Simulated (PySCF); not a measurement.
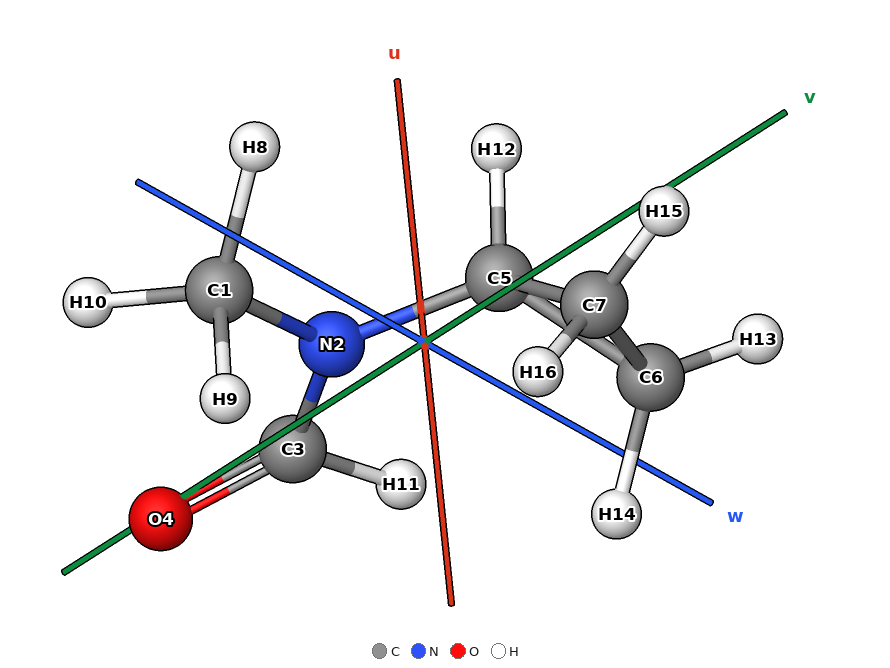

The lines u, v and w are the principal axes of the static dipole polarisability. Geometry: a distorted geometry made from a computed GFN2-xTB structure, not a minimum. Computed with CAM-B3LYP/def2-SVPD (PySCF 2.14.0).

Question. Along which axis is the molecule most polarisable, and along which least?

Answer. Most along v (close to the long direction O4···C7), least along u.

Question. Give the three principal values.

Answer. u 61.2, v 87.4, w 74.9 bohr³; mean 74.5, anisotropy 22.7 bohr³.

The TDDFT CAM-B3LYP/def2-SVPD run behind this (16 atoms in its input) took 74 s of wall time on one thread (processor not recorded).
